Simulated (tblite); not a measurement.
## Geometry relaxation of C₅H₁₆GeN₂

- system: C₅H₁₆GeN₂
- method: GFN2-xTB geometry optimisation, gas phase (tblite 0.8.0)

It belongs to a series of runs on one base structure; here: constitutional isomer.

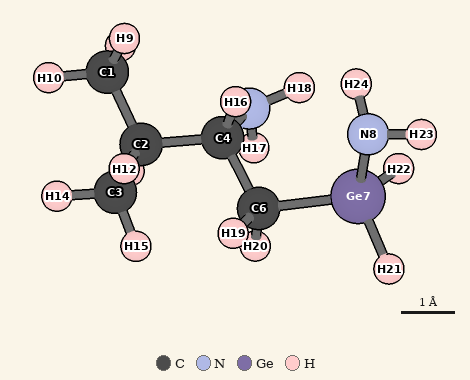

**Figure 1.** The structure as given in the input (ball-and-stick view, seen at a tilt; atoms are numbered from 1 in the order of the input). Sticks mark near contacts. Bond lengths as drawn: C–C 1.52 to 1.56 Å, C–Ge 1.96 Å, C–H 1.09 to 1.12 Å, C–N 1.48 Å, Ge–H 1.55 to 1.56 Å, Ge–N 1.86 Å and H–N 1.04 to 1.06 Å.

### The input
```
{"job": {"kind": "relax", "xc": "GFN2-xTB", "basis": "xTB"}, "charge": 0, "multiplicity": 1}
C     -2.045400     0.204900    -1.730100
C     -1.469200     0.427700    -0.337300
C     -2.420500    -0.126500     0.741400
C     -0.036500    -0.173800    -0.238500
N     -0.077700    -1.641700    -0.387900
C      0.672200     0.225800     1.076500
Ge     2.588400    -0.181700     1.030000
N      3.393200     0.661400    -0.421100
H     -1.377300     0.637500    -2.499700
H     -3.044100     0.712200    -1.807800
H     -2.194000    -0.876500    -1.940200
H     -1.389100     1.519800    -0.174300
H     -2.576800    -1.217100     0.636000
H     -3.417000     0.367500     0.634900
H     -2.058600     0.103300     1.761100
H      0.549500     0.252100    -1.058800
H     -0.321700    -2.094100     0.515600
H      0.872800    -1.984400    -0.667500
H      0.578000     1.324500     1.243000
H      0.238500    -0.291600     1.959600
H      3.238900     0.335500     2.345400
H      2.801900    -1.713700     0.936000
H      4.420300     0.495800    -0.329200
H      3.062600     0.138700    -1.279600
```

The first line tells a small driver script what to run in tblite; the rest is the geometry in Å.

Launch command:
```bash
OMP_NUM_THREADS=1 python <driver script> task.json out
```

### The program's output
```
step      E/eV     max force
  0    -724.05950    1.492
  1    -724.22015    0.753
  2    -724.27889    0.743
  3    -724.30569    0.408
  4    -724.32378    0.269
  5    -724.33174    0.223
  6    -724.34245    0.276
  7    -724.35080    0.297
  8    -724.35932    0.260
  9    -724.36561    0.181
 10    -724.37036    0.145
 11    -724.37375    0.153
 12    -724.37670    0.124
 13    -724.37959    0.100
 14    -724.38227    0.108
 15    -724.38435    0.100
 16    -724.38583    0.084
 17    -724.38689    0.067
 18    -724.38769    0.059
 19    -724.38833    0.059
 20    -724.38889    0.049
 21    -724.38939    0.058
 22    -724.38988    0.057
 23    -724.39037    0.069
 24    -724.39083    0.059
 25    -724.39124    0.050
 26    -724.39159    0.046
 27    -724.39196    0.062
 28    -724.39240    0.076
 29    -724.39287    0.058
 30    -724.39329    0.043
 31    -724.39366    0.041
 32    -724.39399    0.062
 33    -724.39432    0.061
 34    -724.39463    0.039
 35    -724.39486    0.031
 36    -724.39506    0.037
 37    -724.39524    0.044
 38    -724.39541    0.031
 39    -724.39557    0.024
 40    -724.39574    0.030
 41    -724.39592    0.042
 42    -724.39609    0.034
 43    -724.39620    0.019
 44    -724.39628    0.018
 45    -724.39636    0.028
 46    -724.39648    0.033
 47    -724.39660    0.029
 48    -724.39669    0.019
 49    -724.39676    0.017
 50    -724.39682    0.022
 51    -724.39688    0.019
 52    -724.39692    0.017
 53    -724.39696    0.013
 54    -724.39700    0.015
 55    -724.39705    0.016
 56    -724.39709    0.016
 57    -724.39712    0.011
 58    -724.39715    0.012
 59    -724.39718    0.012
 60    -724.39721    0.013
 61    -724.39724    0.012
 62    -724.39727    0.013
 63    -724.39730    0.013
 64    -724.39733    0.013
 65    -724.39736    0.011
 66    -724.39738    0.009
```

### Trajectory as extended XYZ (Å, eV, eV/Å), 4 of the 67 frames kept, from step=0 to step=66
```
24
Properties=species:S:1:pos:R:3:forces:R:3 step=0 energy=-724.05950
C    -2.0454    0.2049   -1.7301   -0.6740  -0.0070  -0.5080
C    -1.4692    0.4277   -0.3373    0.0510  -0.1440   0.3950
C    -2.4205   -0.1265    0.7414   -0.5280   0.1460   0.0740
C    -0.0365   -0.1738   -0.2385   -0.3540  -0.3720   0.7320
N    -0.0777   -1.6417   -0.3879    0.7620  -0.0820   0.1000
C     0.6722    0.2258    1.0765   -0.3300   0.4940   0.1540
Ge    2.5884   -0.1817    1.0300    0.3970   0.0060   0.4060
N     3.3932    0.6614   -0.4211    0.3650  -1.3070  -0.4460
H    -1.3773    0.6375   -2.4997   -0.4040  -0.2990   0.4060
H    -3.0441    0.7122   -1.8078    0.8790  -0.4550   0.0090
H    -2.1940   -0.8765   -1.9402    0.2150   0.7620   0.1800
H    -1.3891    1.5198   -0.1743    0.1020  -0.3400  -0.0370
H    -2.5768   -1.2171    0.6360    0.1990   0.6520   0.0320
H    -3.4170    0.3675    0.6349    0.7320  -0.3950   0.0580
H    -2.0586    0.1033    1.7611   -0.1210  -0.2030  -0.5800
H     0.5495    0.2521   -1.0588   -0.0870  -0.1290  -0.1180
H    -0.3217   -2.0941    0.5156    0.2480   0.5050  -0.8000
H     0.8728   -1.9844   -0.6675   -1.0730   0.3290   0.4110
H     0.5780    1.3245    1.2430   -0.0700  -0.6720  -0.0620
H     0.2385   -0.2916    1.9596    0.0350   0.3440  -0.5740
H     3.2389    0.3355    2.3454   -0.0990  -0.2570  -0.5670
H     2.8019   -1.7137    0.9360    0.0990   0.2650   0.1590
H     4.4203    0.4958   -0.3292   -1.0250   0.2820  -0.4200
H     3.0626    0.1387   -1.2796    0.6830   0.8760   0.9960
24
Properties=species:S:1:pos:R:3:forces:R:3 step=22 energy=-724.38988
C    -2.0439    0.1973   -1.7084   -0.0100   0.0010  -0.0220
C    -1.4680    0.4343   -0.3151    0.0000  -0.0040   0.0160
C    -2.4206   -0.1240    0.7388   -0.0220  -0.0190   0.0210
C    -0.0497   -0.1688   -0.2370    0.0280  -0.0300   0.0190
N    -0.1042   -1.6095   -0.4305   -0.0020  -0.0180  -0.0130
C     0.6793    0.2307    1.0521    0.0300   0.0130   0.0290
Ge    2.5975   -0.2464    1.0657    0.0540  -0.0130   0.0110
N     3.3857    0.5499   -0.3626    0.0080  -0.0010  -0.0110
H    -1.3923    0.6202   -2.4691    0.0030   0.0060  -0.0100
H    -3.0242    0.6587   -1.8021   -0.0110  -0.0170   0.0130
H    -2.1337   -0.8705   -1.8870    0.0050   0.0040  -0.0110
H    -1.3683    1.5131   -0.1528    0.0050   0.0290  -0.0090
H    -2.5465   -1.1948    0.6059   -0.0010  -0.0210  -0.0060
H    -3.3970    0.3448    0.6372    0.0040   0.0100  -0.0040
H    -2.0618    0.0683    1.7471    0.0250   0.0040  -0.0010
H     0.5102    0.2427   -1.0866   -0.0060   0.0150  -0.0070
H    -0.4155   -2.0585    0.4255   -0.0240   0.0030  -0.0250
H     0.8221   -1.9696   -0.6400   -0.0060   0.0130   0.0160
H     0.6140    1.3108    1.1935   -0.0290   0.0110   0.0010
H     0.1945   -0.2405    1.9097   -0.0240   0.0310  -0.0060
H     3.3288    0.3193    2.2511   -0.0270   0.0030   0.0050
H     2.8164   -1.7560    1.1241    0.0130  -0.0050  -0.0110
H     4.3951    0.5684   -0.3669   -0.0060  -0.0160  -0.0160
H     3.0700    0.2854   -1.2850   -0.0090   0.0020   0.0190
24
Properties=species:S:1:pos:R:3:forces:R:3 step=44 energy=-724.39628
C    -2.0452    0.1933   -1.7088    0.0010   0.0010   0.0030
C    -1.4637    0.4321   -0.3169   -0.0030  -0.0030   0.0050
C    -2.4086   -0.1307    0.7430   -0.0060  -0.0070   0.0030
C    -0.0416   -0.1635   -0.2463    0.0010   0.0070   0.0060
N    -0.0898   -1.6011   -0.4574    0.0080   0.0090   0.0070
C     0.6864    0.2396    1.0446   -0.0050  -0.0020   0.0010
Ge    2.6041   -0.2453    1.0809   -0.0120  -0.0070  -0.0050
N     3.3887    0.5464   -0.3519    0.0140  -0.0070  -0.0030
H    -1.4220    0.6597   -2.4680   -0.0100   0.0020  -0.0050
H    -3.0481    0.6075   -1.7817    0.0020   0.0010   0.0040
H    -2.0872   -0.8743   -1.9061    0.0060   0.0030  -0.0060
H    -1.3673    1.5121   -0.1535   -0.0110  -0.0020  -0.0100
H    -2.5551   -1.1977    0.5969    0.0000  -0.0100  -0.0070
H    -3.3789    0.3543    0.6636    0.0000   0.0120   0.0010
H    -2.0294    0.0410    1.7475    0.0040   0.0020   0.0000
H     0.5127    0.2578   -1.0958    0.0090   0.0000   0.0100
H    -0.4972   -2.0548    0.3541    0.0070   0.0030   0.0010
H     0.8528   -1.9637   -0.5658    0.0000  -0.0110  -0.0020
H     0.6258    1.3228    1.1695    0.0010  -0.0070   0.0040
H     0.1883   -0.2113    1.9048   -0.0030  -0.0020  -0.0020
H     3.3090    0.3253    2.2794    0.0030   0.0100  -0.0080
H     2.8406   -1.7529    1.1396   -0.0120   0.0020   0.0030
H     4.3955    0.4971   -0.4023    0.0180   0.0000  -0.0020
H     3.0183    0.3117   -1.2620   -0.0100   0.0070   0.0000
24
Properties=species:S:1:pos:R:3:forces:R:3 step=66 energy=-724.39738
C    -2.0456    0.1916   -1.7111    0.0010   0.0010   0.0060
C    -1.4648    0.4323   -0.3189    0.0010   0.0010   0.0030
C    -2.4086   -0.1347    0.7399   -0.0020  -0.0010  -0.0010
C    -0.0403   -0.1575   -0.2439   -0.0010  -0.0020  -0.0020
N    -0.0839   -1.5952   -0.4543   -0.0020  -0.0030  -0.0040
C     0.6847    0.2460    1.0485    0.0000   0.0000   0.0000
Ge    2.6024   -0.2396    1.0818    0.0040   0.0070  -0.0010
N     3.4001    0.5341   -0.3534    0.0000  -0.0060   0.0000
H    -1.4398    0.6803   -2.4707   -0.0010  -0.0020   0.0080
H    -3.0586    0.5827   -1.7732    0.0030  -0.0040  -0.0050
H    -2.0629   -0.8748   -1.9179    0.0010   0.0050  -0.0030
H    -1.3749    1.5129   -0.1570   -0.0010   0.0010   0.0020
H    -2.5677   -1.1978    0.5784   -0.0020  -0.0020   0.0020
H    -3.3731    0.3642    0.6748   -0.0030   0.0000   0.0010
H    -2.0196    0.0187    1.7437   -0.0010  -0.0030  -0.0020
H     0.5154    0.2659   -1.0913    0.0030  -0.0030   0.0010
H    -0.4915   -2.0503    0.3563    0.0040   0.0080   0.0020
H     0.8585   -1.9586   -0.5630    0.0000   0.0060  -0.0010
H     0.6164    1.3274    1.1804    0.0070   0.0040  -0.0040
H     0.1912   -0.2127    1.9074   -0.0070  -0.0020  -0.0030
H     3.3149    0.3369    2.2727   -0.0010   0.0060   0.0030
H     2.8234   -1.7481    1.1573    0.0000  -0.0080  -0.0030
H     4.4042    0.4496   -0.4166   -0.0050   0.0000  -0.0040
H     3.0082    0.3320   -1.2623    0.0010  -0.0020   0.0050
```

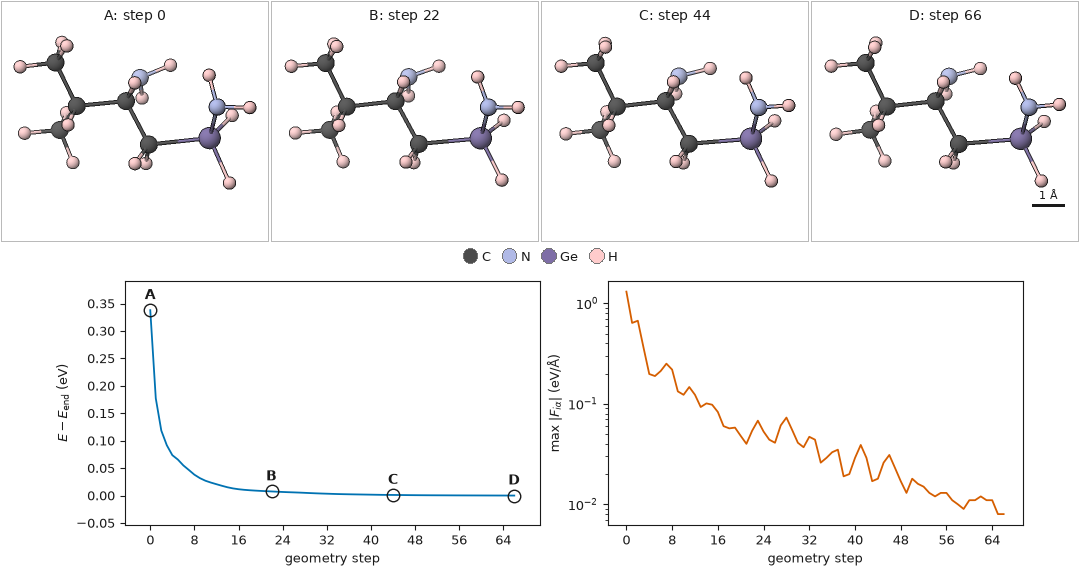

**Figure 2.** Frames of the relaxation (ball-and-stick view, seen at a tilt) above the curves, on which the letters mark them (steps are counted from 0).

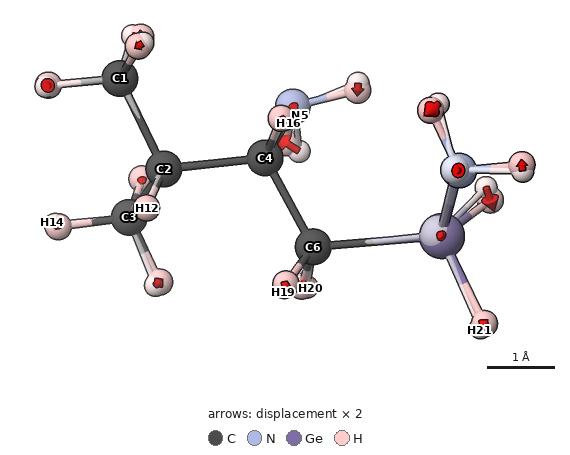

**Figure 3.** Start (faint) and end (solid) with the displacements as red arrows, magnified 2 times (ball-and-stick view, seen at a tilt). The two geometries are laid on each other by the best rigid fit. After 66 geometry steps the energy has fallen by 0.338 eV. Largest force component: 1.3 eV/Å at the start, 0.008 eV/Å at the end. The atom that moves furthest after the best rigid fit is H17 (0.24 Å). Largest moves by element: H 0.24 Å, N 0.14 Å, Ge 0.08 Å, C 0.04 Å. Among the contacts that change: Ge7–H21 1.556 → 1.503 Å, N8–H24 1.058 → 1.010 Å, Ge7–N8 1.861 → 1.815 Å, C1–H10 1.123 → 1.088 Å. Among the angles that change: Ge7–N8–H24 105.9° → 117.1°, Ge7–N8–H23 106.5° → 116.8°, N8–Ge7–H21 109.1° → 104.8°. (Atoms are counted from 1 in the order of the input.)

### Summary

```json
{"quantity": "outcome", "value": "converged"}
{"quantity": "total energy", "value": "−724.3974 eV"}
{"quantity": "hardware", "value": "1 CPU thread, shared host"}
{"quantity": "wall time", "value": "0.96 s"}
{"quantity": "peak memory", "value": "0.18 GiB"}
```

Hardware used: one thread of Arm Neoverse N1. The machine was shared with other jobs.
